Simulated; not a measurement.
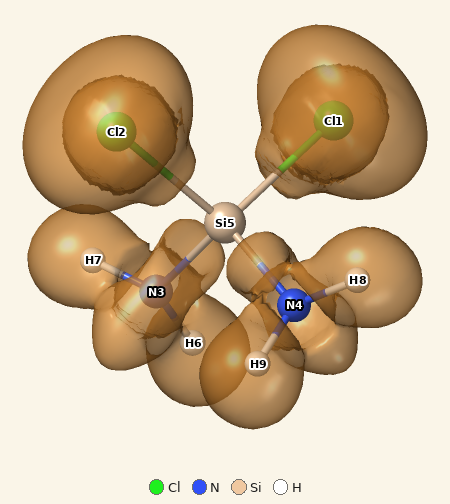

Figure 1: Cl2H4N2Si. Isosurface of the electron localisation function at 0.8 (orange), seen at an oblique angle. Only the valence region is drawn (cores and ρ < 0.01 e/Å³ removed).

Geometry: PBE0-D4/def2-SVP.

Computed with isolated molecule in a Gaussian basis; Kohn-Sham density functional theory, functional PBE0.

```xyz
9

Cl   -1.8550   -1.2230   -0.8243
Cl    1.3208   -1.0392   -1.6898
N     0.0004    1.3843   -0.5250
N     0.1910   -0.6964    1.2994
Si   -0.0637   -0.3043   -0.3354
H    -0.5927    1.9786    0.0430
H     0.2011    1.7895   -1.4313
H    -0.1284   -1.5842    1.6678
H     1.0150   -0.3515    1.7785
```

What do the ELF domains correspond to?

The surface consists of two regions on Cl in which the atom's valence shell and bonds are merged and two joined regions spread over several atoms (H, N), in which their bonds and any lone pairs are merged.

Values along some short contacts:
Si–N (1.70 Å): the ELF peaks at about 0.90 between the atoms: a polar covalent bond. Si–Cl (2.07 Å): the ELF peaks at about 0.90 between the atoms, as expected for a polar covalent bond.

Timing: the run behind this (9 atoms in its input) took 9.9 s on 2 threads of Arm Neoverse V2. The command was `dft run input.yaml --threads 2 --pin off --max-ram 5220MiB --events-out events.jsonl --progress --plain --runs-dir runs`. The host was shared, so the time is rough. The program was a development build.
